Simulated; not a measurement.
# Ho2C: what a guessed cell relaxes into, part 2 of 3

Aim: relax a trial structure of Ho2C and see where it ends.

DFT PBE, scalar-relativistic, plane waves, PAW; 4f electrons in the core of a trivalent norm-conserving potential. Earlier steps stand in the parts before.

### Step 3. Rough relaxation on the coarse mesh

File input.yaml:

```yaml
crystal:
  lattice:
    - [4.62616101, 0.0, 0.0]
    - [-2.31308051, 4.00637296, 0.0]
    - [0.0, 0.0, 5.4410845]
  atoms:
    - { symbol: Ho, position: [0.0, 0.0, 0.54833193] }
    - { symbol: Ho, position: [0.0, 0.0, 0.2704541] }
    - { symbol: C, position: [0.0, 0.0, 0.76217767] }
basis:
  ecutwfc: 690
kpoints:
  mp_grid: { grid: [6, 6, 4] }
hamiltonian:
  xc: pbe
  pseudopotentials:
    kind: paw
    paw: { Ho: "pseudopotentials/pbe/nc/lanthanide_3plus/Ho.nc.paw" }
scf:
  occupations: { method: gaussian, width: 0.1 }
  lower_state_search: "off"
output:
  forces: true
  stress: true
  eigenvalues: true
relax:
  adjacent_minimum: "off"
  f_tol: 0.04
  max_steps: 70
  cell: { stress_tol: 0.4 }
```

Run with:

```console
dft run input.yaml --threads 1 --pin off --max-ram 2560MiB --backend cpu --events-out ev --progress --plain --runs-dir out
```

Output:

```text
Warning: RAYON_NUM_THREADS=1 ignored (pool sized by the plan → 1); use --threads N
Ho: read from a norm-conserving record beside PAW files; such a site has no one-centre terms, and under a hybrid no exact exchange with its core (scaled_semilocal), whatever hamiltonian.pseudopotentials.frozen_core_exchange says
Engine: dft, aarch64-unknown-linux-gnu
Pseudopotentials: kind: paw
Pseudopotential: Ho, nc, valence charge 11, recommended cutoff 680.284656 eV (normal), <dir>
Pseudopotential: C, paw, valence charge 4, recommended cutoff 420 eV (normal), C.paw
Functional definition: PBE
  parameter kappa = 0.804
  parameter beta = 0.06672455060314922
  exchange = pbe_x(kappa = kappa, mu = beta*pi^2/3)
  correlation = pbe_c(beta = beta)
Crystal: 3 atoms, lattice volume = 100.846 Å³
Basis set: ecut = 690 eV, 4139 PW (Γ), exchange–correlation on 80×80×96 points (8 copies of the dense FFT grid, shifted against one another)
Bands: 17, of which v1, the nominal top of the filled ones, is band 13 counted from 1 (12 counted from 0)
Symmetry: 12 space group operations
Space group: P6mm (ITA 183), of the structure as read, at distance tolerance 4.7e-5 Å
k-points: 21 of 144 (time reversal used)
Non-local potential: Ho, projectors of the file, l = 0: 2, l = 1: 2, l = 2: 2, l = 3: 1
Non-local potential: C, projectors of the file, l = 0: 2, l = 1: 2, l = 2: 1
PAW form: soft (Blöchl's): semilocal exchange-correlation on the pseudo side does not see the compensation charge
PAW one-centre angular grid: C, 110 points (default); XC on 64 Gauss nodes
Initial density: superposition of atomic densities (chi_scale 0.1, normalization cell, long waves kept (reshape's long-wave potential 0.03 eV rms))
Initial wavefunctions: pseudopotential atomic-orbital guess
Functional: x = pbe(κ = 0.804, μ = 0.2195149727645171), c = pbe(β = 0.06672455060314922)
SCF iter   1: F=—  HF=-2611.932493 eV  |F-HF|=—  |Δ(HF+E_count)|=         —  Δρ=1.42e-1  dr2=2.93e1  ethr=3.10e-3  ⟨swp⟩=7.9  Hψ=2683  notcnv=0
preconditioner: auto → Kerker (q_TF=auto, 2.177 Å⁻¹)  [metal: Δε(μ)=0.094 eV  Ē_g=7.912 eV  σ=0.100 eV  W_gap=0.49  n_scr=20 (ndim 8)  ℏωp=11.7 eV  f_vac=0.000  D(μ)=4.22/eV (n_scr^D=28)]
SCF iter   2: F=—  HF=-2603.871147 eV  |F-HF|=—  |Δ(HF+E_count)|=    8.06e0  Δρ=6.62e-2  dr2=9.51e0  ethr=3.10e-3  ⟨swp⟩=4.9  Hψ=1254  notcnv=0
SCF iter   3: F=—  HF=-2600.419443 eV  |F-HF|=—  |Δ(HF+E_count)|=    3.45e0  Δρ=1.64e-2  dr2=7.28e-1  ethr=3.10e-3  ⟨swp⟩=4.9  Hψ=1229  notcnv=0
SCF iter   4: F=—  HF=-2600.279370 eV  |F-HF|=—  |Δ(HF+E_count)|=   1.40e-1  Δρ=8.14e-3  dr2=2.54e-1  ethr=2.80e-3  ⟨swp⟩=2.6  Hψ=675  notcnv=0
SCF iter   5: F=—  HF=-2600.264998 eV  |F-HF|=—  |Δ(HF+E_count)|=   1.44e-2  Δρ=3.35e-3  dr2=4.09e-2  ethr=9.76e-4  ⟨swp⟩=2.6  Hψ=562  notcnv=0
SCF iter   6: F=—  HF=-2600.284071 eV  |F-HF|=—  |Δ(HF+E_count)|=   1.91e-2  Δρ=1.43e-3  dr2=4.87e-3  ethr=1.57e-4  ⟨swp⟩=2.0  Hψ=741  notcnv=0
SCF iter   7: F=—  HF=-2600.286172 eV  |F-HF|=—  |Δ(HF+E_count)|=   2.10e-3  Δρ=4.78e-4  dr2=5.41e-4  ethr=1.87e-5  ⟨swp⟩=2.4  Hψ=622  notcnv=0
SCF iter   8: F=—  HF=-2600.286499 eV  |F-HF|=—  |Δ(HF+E_count)|=   3.28e-4  Δρ=1.98e-4  dr2=6.30e-5  ethr=2.08e-6  ⟨swp⟩=2.1  Hψ=549  notcnv=0
SCF iter   9: F=—  HF=-2600.286735 eV  |F-HF|=—  |Δ(HF+E_count)|=   2.36e-4  Δρ=5.06e-5  dr2=4.11e-6  ethr=2.42e-7  ⟨swp⟩=2.9  Hψ=648  notcnv=0
SCF iter  10: F=—  HF=-2600.286754 eV  |F-HF|=—  |Δ(HF+E_count)|=   1.91e-5  Δρ=1.37e-5  dr2=3.32e-7  ethr=1.58e-8  ⟨swp⟩=2.6  Hψ=638  notcnv=0
SCF iter  11: F=-2600.286755 eV  HF=-2600.286755 eV  |F-HF|=5.20e-8  |Δ(HF+E_count)|=   1.43e-6  Δρ=3.62e-6  dr2=4.38e-8  ethr=3.85e-10  ⟨swp⟩=11.0  Hψ=2745  notcnv=0
SCF 1 converged in 11 iterations: F = -2600.286755 eV  dr2 = 4.38e-8
relax step   1: F+E_penalty+E_count = -2600.28675547 eV  Δ(F+E_penalty+E_count) = +0.000e0 eV  max|allowed force component| = 1.112e2 eV/Å  Δτ_max = 0.0000 Å  P = +143.733 GPa  Ω = 100.846 Å³  (11 SCF iters, dr2 threshold 1.00e-7 eV, accepted)
Crystal: 3 atoms, lattice volume = 102.935 Å³
Basis set: ecut = 690 eV, 4235 PW (Γ), exchange–correlation on 80×80×96 points (8 copies of the dense FFT grid, shifted against one another)
Initial density: handed on by an earlier stage of this run
Initial wavefunctions: those handed on with the density
SCF iter   1: F=—  HF=-2627.939252 eV  |F-HF|=—  |Δ(HF+E_count)|=         —  Δρ=5.43e-2  dr2=4.72e0  ethr=3.10e-3  ⟨swp⟩=9.0  Hψ=2653  notcnv=0
preconditioner: auto → LDOS  [metal: Δε(μ)=0.021 eV  Ē_g=5.428 eV  σ=0.100 eV  W_gap=0.12  n_scr=20 (ndim 8)  ℏωp=11.6 eV  f_vac=0.169  D(μ)=4.00/eV (n_scr^D=22)  β→1.0]
SCF iter   2: F=—  HF=-2626.893502 eV  |F-HF|=—  |Δ(HF+E_count)|=    1.05e0  Δρ=3.00e-2  dr2=1.05e0  ethr=3.10e-3  ⟨swp⟩=4.0  Hψ=1163  notcnv=0
SCF iter   3: F=—  HF=-2626.644303 eV  |F-HF|=—  |Δ(HF+E_count)|=   2.49e-1  Δρ=9.61e-3  dr2=1.38e-1  ethr=3.10e-3  ⟨swp⟩=3.5  Hψ=925  notcnv=0
SCF iter   4: F=—  HF=-2626.644150 eV  |F-HF|=—  |Δ(HF+E_count)|=   1.52e-4  Δρ=9.34e-3  dr2=1.48e-1  ethr=5.30e-4  ⟨swp⟩=3.1  Hψ=717  notcnv=0
SCF iter   5: F=—  HF=-2626.615215 eV  |F-HF|=—  |Δ(HF+E_count)|=   2.89e-2  Δρ=1.66e-3  dr2=4.47e-3  ethr=5.30e-4  ⟨swp⟩=2.9  Hψ=733  notcnv=0
SCF iter   6: F=—  HF=-2626.615608 eV  |F-HF|=—  |Δ(HF+E_count)|=   3.92e-4  Δρ=5.68e-4  dr2=4.70e-4  ethr=1.72e-5  ⟨swp⟩=2.1  Hψ=595  notcnv=0
SCF iter   7: F=—  HF=-2626.615678 eV  |F-HF|=—  |Δ(HF+E_count)|=   7.04e-5  Δρ=1.71e-4  dr2=3.93e-5  ethr=1.81e-6  ⟨swp⟩=2.1  Hψ=547  notcnv=0
SCF iter   8: F=—  HF=-2626.615730 eV  |F-HF|=—  |Δ(HF+E_count)|=   5.12e-5  Δρ=6.62e-5  dr2=4.64e-6  ethr=1.51e-7  ⟨swp⟩=2.2  Hψ=566  notcnv=0
SCF iter   9: F=-2626.615729 eV  HF=-2626.615729 eV  |F-HF|=3.03e-8  |Δ(HF+E_count)|=   4.23e-7  Δρ=1.07e-5  dr2=1.13e-7  ethr=1.15e-9  ⟨swp⟩=7.9  Hψ=2585  notcnv=0
SCF 2 converged in 9 iterations: F = -2626.615729 eV  dr2 = 1.13e-7
relax step   2: F+E_penalty+E_count = -2626.61572908 eV  Δ(F+E_penalty+E_count) = -2.633e1 eV  max|allowed force component| = 4.936e1 eV/Å  Δτ_max = 0.1947 Å  P = +60.819 GPa  Ω = 102.935 Å³  energy of the carried Pulay correction = -2.719e-4 eV  (9 SCF iters, dr2 threshold 3.00e-7 eV, accepted)
Crystal: 3 atoms, lattice volume = 105.699 Å³
Basis set: ecut = 690 eV, 4321 PW (Γ), exchange–correlation on 80×80×96 points (8 copies of the dense FFT grid, shifted against one another)
SCF iter   1: F=—  HF=-2635.901485 eV  |F-HF|=—  |Δ(HF+E_count)|=         —  Δρ=2.53e-2  dr2=9.28e-1  ethr=3.10e-3  ⟨swp⟩=8.4  Hψ=2403  notcnv=0
preconditioner: auto → LDOS  [metal: Δε(μ)=0.024 eV  Ē_g=4.739 eV  σ=0.100 eV  W_gap=0.13  n_scr=22 (ndim 8)  ℏωp=11.4 eV  f_vac=0.105  D(μ)=4.57/eV (n_scr^D=40)  β→1.0]
SCF iter   2: F=—  HF=-2635.744187 eV  |F-HF|=—  |Δ(HF+E_count)|=   1.57e-1  Δρ=2.08e-2  dr2=8.09e-1  ethr=3.10e-3  ⟨swp⟩=3.0  Hψ=772  notcnv=0  defer=1
SCF iter   3: F=—  HF=-2635.670036 eV  |F-HF|=—  |Δ(HF+E_count)|=   7.42e-2  Δρ=9.75e-3  dr2=1.33e-1  ethr=3.10e-3  ⟨swp⟩=2.9  Hψ=574  notcnv=0  defer=1
SCF iter   4: F=—  HF=-2635.651628 eV  |F-HF|=—  |Δ(HF+E_count)|=   1.84e-2  Δρ=3.71e-3  dr2=3.98e-2  ethr=5.13e-4  ⟨swp⟩=2.0  Hψ=822  notcnv=0
SCF iter   5: F=—  HF=-2635.646781 eV  |F-HF|=—  |Δ(HF+E_count)|=   4.85e-3  Δρ=1.95e-3  dr2=1.14e-2  ethr=1.53e-4  ⟨swp⟩=1.6  Hψ=416  notcnv=0
SCF iter   6: F=—  HF=-2635.646001 eV  |F-HF|=—  |Δ(HF+E_count)|=   7.80e-4  Δρ=6.69e-4  dr2=8.71e-4  ethr=4.40e-5  ⟨swp⟩=2.2  Hψ=480  notcnv=0
SCF iter   7: F=—  HF=-2635.646043 eV  |F-HF|=—  |Δ(HF+E_count)|=   4.15e-5  Δρ=2.01e-4  dr2=7.27e-5  ethr=3.35e-6  ⟨swp⟩=2.2  Hψ=569  notcnv=0
SCF iter   8: F=—  HF=-2635.646155 eV  |F-HF|=—  |Δ(HF+E_count)|=   1.12e-4  Δρ=6.58e-5  dr2=6.62e-6  ethr=2.80e-7  ⟨swp⟩=2.0  Hψ=515  notcnv=0
SCF iter   9: F=—  HF=-2635.646155 eV  |F-HF|=—  |Δ(HF+E_count)|=   1.82e-7  Δρ=2.53e-5  dr2=5.31e-7  ethr=2.55e-8  ⟨swp⟩=2.4  Hψ=578  notcnv=0
SCF iter  10: F=-2635.646155 eV  HF=-2635.646155 eV  |F-HF|=8.52e-10  |Δ(HF+E_count)|=   1.53e-8  Δρ=3.57e-6  dr2=1.49e-8  ethr=1.15e-9  ⟨swp⟩=8.8  Hψ=2143  notcnv=0
SCF 3 converged in 10 iterations: F = -2635.646155 eV  dr2 = 1.49e-8
relax step   3: F+E_penalty+E_count = -2635.64615489 eV  Δ(F+E_penalty+E_count) = -9.030e0 eV  max|allowed force component| = 2.779e1 eV/Å  Δτ_max = 0.0660 Å  P = +36.479 GPa  Ω = 105.699 Å³  energy of the carried Pulay correction = -6.232e-4 eV  (10 SCF iters, dr2 threshold 3.00e-7 eV, accepted)
[... from here on, the SCF cycles and remarks between the steps are left out ...]
relax step   4: F+E_penalty+E_count = -2643.98058875 eV  Δ(F+E_penalty+E_count) = -8.334e0 eV  max|allowed force component| = 1.243e1 eV/Å  Δτ_max = 0.1617 Å  P = +20.363 GPa  Ω = 99.096 Å³  energy of the carried Pulay correction = +2.320e-4 eV  (9 SCF iters, dr2 threshold 3.00e-7 eV, accepted)
relax step   5: F+E_penalty+E_count = -2647.35004366 eV  Δ(F+E_penalty+E_count) = -3.369e0 eV  max|allowed force component| = 3.531e0 eV/Å  Δτ_max = 0.1269 Å  P = +8.882 GPa  Ω = 97.627 Å³  energy of the carried Pulay correction = +4.301e-4 eV  (9 SCF iters, dr2 threshold 3.00e-7 eV, accepted)
relax step   6: F+E_penalty+E_count = -2648.25316659 eV  Δ(F+E_penalty+E_count) = -9.031e-1 eV  max|allowed force component| = 2.245e-1 eV/Å  Δτ_max = 0.0620 Å  P = +6.166 GPa  Ω = 90.454 Å³  energy of the carried Pulay correction = +1.441e-3 eV  (8 SCF iters, dr2 threshold 3.00e-7 eV, accepted)
relax step   7: F+E_penalty+E_count = -2648.67493648 eV  Δ(F+E_penalty+E_count) = -4.218e-1 eV  max|allowed force component| = 5.445e-1 eV/Å  Δτ_max = 0.0096 Å  P = +5.363 GPa  Ω = 83.543 Å³  energy of the carried Pulay correction = +2.489e-3 eV  (10 SCF iters, dr2 threshold 3.00e-7 eV, accepted)
relax step   8: F+E_penalty+E_count = -2649.01981405 eV  Δ(F+E_penalty+E_count) = -3.449e-1 eV  max|allowed force component| = 5.543e-1 eV/Å  Δτ_max = 0.0047 Å  P = +4.120 GPa  Ω = 81.841 Å³  energy of the carried Pulay correction = +2.759e-3 eV  (8 SCF iters, dr2 threshold 3.00e-7 eV, accepted)
relax step   9: F+E_penalty+E_count = -2649.17596011 eV  Δ(F+E_penalty+E_count) = -1.561e-1 eV  max|allowed force component| = 3.375e-1 eV/Å  Δτ_max = 0.0174 Å  P = -0.266 GPa  Ω = 82.387 Å³  energy of the carried Pulay correction = +2.672e-3 eV  (8 SCF iters, dr2 threshold 3.00e-7 eV, accepted)
relax step  10: F+E_penalty+E_count = -2649.18394296 eV  Δ(F+E_penalty+E_count) = -7.983e-3 eV  max|allowed force component| = 2.900e-1 eV/Å  Δτ_max = 0.0119 Å  P = +2.036 GPa  Ω = 73.492 Å³  energy of the carried Pulay correction = +4.163e-3 eV  (8 SCF iters, dr2 threshold 3.00e-7 eV, accepted)
relax step  11: F+E_penalty+E_count = -2649.21453867 eV  Δ(F+E_penalty+E_count) = -3.060e-2 eV  max|allowed force component| = 1.788e-1 eV/Å  Δτ_max = 0.0088 Å  P = +0.310 GPa  Ω = 78.651 Å³  energy of the carried Pulay correction = +3.280e-3 eV  (8 SCF iters, dr2 threshold 3.00e-7 eV, accepted)
relax step  12: F+E_penalty+E_count = -2649.22293166 eV  Δ(F+E_penalty+E_count) = -8.393e-3 eV  max|allowed force component| = 5.977e-2 eV/Å  Δτ_max = 0.0203 Å  P = -0.154 GPa  Ω = 79.023 Å³  energy of the carried Pulay correction = +3.219e-3 eV  (8 SCF iters, dr2 threshold 3.00e-7 eV, accepted)
relax step  13: F+E_penalty+E_count = -2649.22315235 eV  Δ(F+E_penalty+E_count) = -2.207e-4 eV  max|allowed force component| = 2.778e-2 eV/Å  Δτ_max = 0.0045 Å  P = +0.097 GPa  Ω = 78.964 Å³  energy of the carried Pulay correction = +3.228e-3 eV  (6 SCF iters, dr2 threshold 2.23e-7 eV, accepted)
relax step  14: F+E_penalty+E_count = -2649.37027807 eV  Δ(F+E_penalty+E_count) = -1.471e-1 eV  max|allowed force component| = 2.685e-2 eV/Å  Δτ_max = 0.0000 Å  P = +1.417 GPa  Ω = 78.964 Å³  stress off target by 3.96e0 GPa  SCF on the basis re-selected at this cell (its energy is not comparable with the rows above)  (7 SCF iters)
relax step  15: F+E_penalty+E_count = -2649.40191975 eV  Δ(F+E_penalty+E_count) = -3.164e-2 eV  max|allowed force component| = 7.309e-3 eV/Å  Δτ_max = 0.0308 Å  P = +0.824 GPa  Ω = 80.224 Å³  energy of the carried Pulay correction = -5.932e-5 eV  (7 SCF iters, dr2 threshold 3.00e-7 eV, accepted)
relax step  16: F+E_penalty+E_count = -2649.40996580 eV  Δ(F+E_penalty+E_count) = -8.046e-3 eV  max|allowed force component| = 5.117e-2 eV/Å  Δτ_max = 0.0204 Å  P = -0.214 GPa  Ω = 83.685 Å³  energy of the carried Pulay correction = -2.039e-4 eV  (7 SCF iters, dr2 threshold 3.00e-7 eV, accepted)
relax step  17: F+E_penalty+E_count = -2649.41018499 eV  Δ(F+E_penalty+E_count) = -2.192e-4 eV  max|allowed force component| = 3.051e-2 eV/Å  Δτ_max = 0.0027 Å  P = +0.100 GPa  Ω = 83.311 Å³  energy of the carried Pulay correction = -1.887e-4 eV  (5 SCF iters, dr2 threshold 3.00e-7 eV, accepted)
Basis set: ecut = 690 eV, 3399 PW (Γ), exchange–correlation on 64×64×144 points (8 copies of the dense FFT grid, shifted against one another)
iter 1 solved again at ethr=2.70e-7 eV; its pass at ethr=3.10e-3 eV (dr2=7.01e-5 eV) is discarded
SCF iter   1: F=—  HF=-2649.410531 eV  |F-HF|=—  |Δ(HF+E_count)|=         —  Δρ=6.35e-5  dr2=4.62e-7  ethr=2.70e-7  ⟨swp⟩=4.1  Hψ=2858  notcnv=0
preconditioner: auto → Kerker (q_TF=auto, 2.247 Å⁻¹)  [metal: Δε(μ)=0.044 eV  Ē_g=3.891 eV  σ=0.100 eV  W_gap=0.24  n_scr=22 (ndim 8)  ℏωp=12.9 eV  f_vac=0.000  D(μ)=4.22/eV (n_scr^D=36)]
SCF iter   2: F=—  HF=-2649.410654 eV  |F-HF|=—  |Δ(HF+E_count)|=   1.23e-4  Δρ=3.35e-5  dr2=1.76e-7  ethr=1.78e-9  ⟨swp⟩=2.9  Hψ=632  notcnv=0
SCF iter   3: F=—  HF=-2649.410654 eV  |F-HF|=—  |Δ(HF+E_count)|=   2.57e-7  Δρ=3.59e-6  dr2=8.71e-9  ethr=6.75e-10  ⟨swp⟩=2.2  Hψ=601  notcnv=0
SCF iter   4: F=—  HF=-2649.410654 eV  |F-HF|=—  |Δ(HF+E_count)|=   1.18e-9  Δρ=1.07e-6  dr2=3.02e-9  ethr=7.38e-12  ⟨swp⟩=7.2  Hψ=1751  notcnv=0
SCF iter   5: F=-2649.410654 eV  HF=-2649.410654 eV  |F-HF|=1.43e-10  |Δ(HF+E_count)|=  7.64e-11  Δρ=6.32e-7  dr2=3.37e-10  ethr=7.38e-12  ⟨swp⟩=5.0  Hψ=1275  notcnv=0
SCF 18 converged in 5 iterations: F = -2649.410654 eV  dr2 = 3.37e-10
relax step  18: F+E_penalty+E_count = -2649.41065414 eV  Δ(F+E_penalty+E_count) = -4.691e-4 eV  max|allowed force component| = 3.060e-2 eV/Å  Δτ_max = 0.0000 Å  P = +0.117 GPa  Ω = 83.311 Å³  stress off target by 2.28e-1 GPa  SCF on the basis re-selected at this cell (its energy is not comparable with the rows above)  (5 SCF iters)
basis re-selected at this cell: Δ(F+E_penalty+E_count) = -4.691e-4 eV, ΔP = +0.017 GPa vs the last step (what re-selecting the basis moved, of the pressure what is left beyond the Pulay correction that the steps carried, after the strain that the cell walked since its last selection, with what the two solves' SCF thresholds leave and, on support functions, any second-order correction that the steps lacked; it is no measure of the basis error at this ecutwfc). The dense FFT grid was sized anew with the basis: this SCF ran on 32×32×72 points, the steps before it on 30×30×72, so part of this shift can come from that change (see relax.cell in the input reference). This SCF's stress stands 2.28e-1 GPa from its target on what of the cell is left free (relax.cell.stress_tol is 4.00e-1 GPa) and its largest allowed force component is 3.06e-2 eV/Å (relax.f_tol is 4.00e-2 eV/Å): within both
SCF converged after 5 iterations
Free energy (F): -2649.410654 eV
Harris-Foulkes:  -2649.410654 eV  (|F-HF|=1.43e-10)
Internal energy: -2649.389540 eV  (E = F + TS)
E sigma→0 (E₀):  -2649.400097 eV
Entropy (-TS):   -0.021114 eV (-7.038 meV/atom)
Fermi energy:    7.391905 eV
--- Per-component energies (eV) ---
  E_band       = -312.516679
  E_kinetic    = 671.182453
  E_local      = -1442.394341  (includes V_loc(G=0)·N_el)
  E_nonlocal   = 57.217015
  E_hartree    = 434.521987
  E_xc         = -647.727403
  E_vxc        = -462.535021  (∫ρ·V_xc dr)
  E_paw        = -97.964727  (= ΣΔE_a)
  E_vpaw       = -5.030504  (= ΣTr[D̂ρ^β])
  E_aug_tail   = 0.000000  (compensation charges beyond the density's cutoff)
  E_ewald      = -1624.224525
  E_smearing   = -0.021114  (= −TS)
  E_closure    = 0.000000  (closes the sum)
  Σ components = -2649.410654   (vs F -2649.410654, Δ=0.00e0)
--- Forces (eV/Å), atoms counted from 1 ---
  atom   1  Ho    -0.00000000    -0.00000000    -0.03046390
  atom   2  Ho     0.00000000     0.00000000     0.03059624
  atom   3  C     -0.00000000     0.00000000    -0.00013260
  max |Σ_I F_I| component: 2.68e-7 eV/Å
--- Stress (GPa, compression-positive) ---
        0.061696      -0.000000       0.000000
       -0.000000       0.061696      -0.000000
        0.000000      -0.000000       0.228339
  P = ⅓ Tr σ = 0.1172 GPa (1.172 kbar)
--- Band table (eV; the first three rows and the last of 21) ---
  k-point 0: bands = ["-41.4066", "-41.3921", "-16.3630", "-16.0922", "-16.0922", "-16.0687", "-16.0686", "-16.0686", "-1.4027", "3.8371", "4.7797", "6.5322", "7.6367", "8.4610", "8.4610", "9.7650", "9.7650"]
  k-point 1: bands = ["-41.4065", "-41.3922", "-16.3453", "-16.0912", "-16.0912", "-16.0880", "-16.0696", "-16.0696", "-1.3374", "3.4953", "4.9667", "6.3020", "8.0985", "8.5072", "8.5072", "9.7845", "9.7845"]
  k-point 2: bands = ["-41.4064", "-41.3923", "-16.3246", "-16.1104", "-16.0901", "-16.0901", "-16.0707", "-16.0707", "-1.2685", "3.2189", "5.1045", "6.1336", "8.4990", "8.5567", "8.5567", "9.8075", "9.8075"]
  k-point 20: bands = ["-41.3670", "-41.3534", "-16.4466", "-16.4466", "-16.4196", "-16.4196", "-16.2330", "-16.0304", "-0.2909", "5.9451", "6.0975", "6.0975", "7.4268", "7.4268", "9.1850", "9.1850", "9.2974"]
--- Relaxed structure (16 steps of the walk, 16 accepted, 2 SCFs on fresh bases) ---
  F+E_penalty+E_count = -2649.41065414 eV   max|allowed force component| = 3.060e-2 eV/Å   (the final SCF, on the basis selected at the relaxed cell)
  cell:  # Å, volume = 83.3114 Å³
    - [3.5108188463572096, 2.1907712105204683e-9, 1.1911047517974459e-16]
    - [-1.7554094250758685, 3.0404583079351335, -5.0618731914184666e-17]
    - [1.400924348680902e-16, 1.2136733991601e-17, 7.804712817521469]
  atoms:
    - { symbol: Ho, position: [1.869282759330072e-18, -1.3468948695613357e-27, 0.5769625030111283] }
    - { symbol: Ho, position: [-8.277085474354351e-18, 5.9639711179260744e-27, 0.14367943265230468] }
    - { symbol: C, position: [6.407802715024282e-18, -4.61707653725423e-27, 0.8603217643365669] }
```

Run time: 1.8 min. Hardware: 1 thread of Arm Neoverse V2, shared host; peak memory 0.37 GiB.

Relaxation path:

```csv
step,energy from step 1 (eV/cell),largest force component (eV/Å),pressure (GPa),volume (Å³)
1,0.0000,111.2016,143.73,100.85
2,-26.3290,49.3557,60.82,102.94
3,-35.3594,27.7919,36.48,105.70
4,-43.6938,12.4279,20.36,99.10
5,-47.0633,3.5306,8.88,97.63
6,-47.9664,0.2245,6.17,90.45
7,-48.3882,0.5445,5.36,83.54
8,-48.7331,0.5543,4.12,81.84
9,-48.8892,0.3375,-0.27,82.39
10,-48.8972,0.2900,2.04,73.49
11,-48.9278,0.1788,0.31,78.65
12,-48.9362,0.0598,-0.15,79.02
13,-48.9364,0.0278,0.10,78.96
14,-49.0835,0.0269,1.42,78.96
15,-49.1152,0.0073,0.82,80.22
16,-49.1232,0.0512,-0.21,83.69
17,-49.1234,0.0305,0.10,83.31
18,-49.1239,0.0306,0.12,83.31
```

Step 1 is the start. Steps 14, 18 each repeat the geometry before them on a plane-wave basis chosen anew, so the energy can jump there without any move.

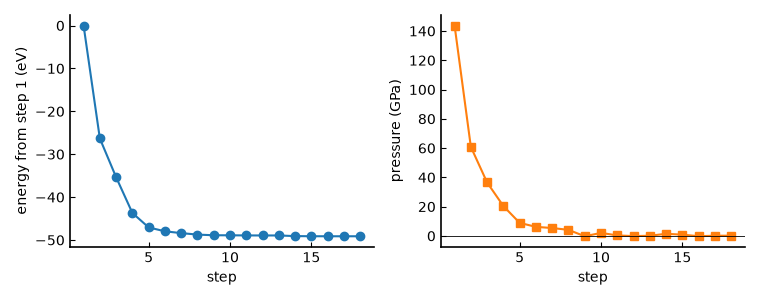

Energy and pressure along the relaxation.

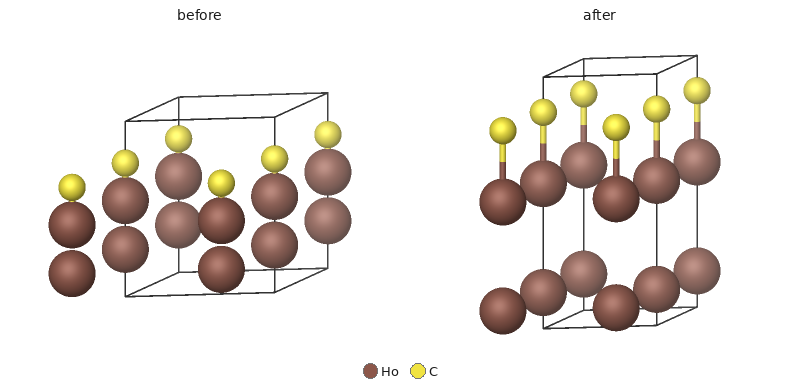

Before and after, at one scale.

|  | before | after | change |
| --- | --- | --- | --- |
| a (Å) | 4.626 | 3.511 | -24.1 % |
| b (Å) | 4.626 | 3.511 | -24.1 % |
| c (Å) | 5.441 | 7.805 | +43.4 % |
| volume (Å³/atom) | 33.62 | 27.77 | -17.4 % |
| shortest distance (Å) | 1.164 | 2.212 | +90.1 % |
| space group (0.01 Å) | P6mm | P6/mmm | changed |

[end of part 2 of 3]
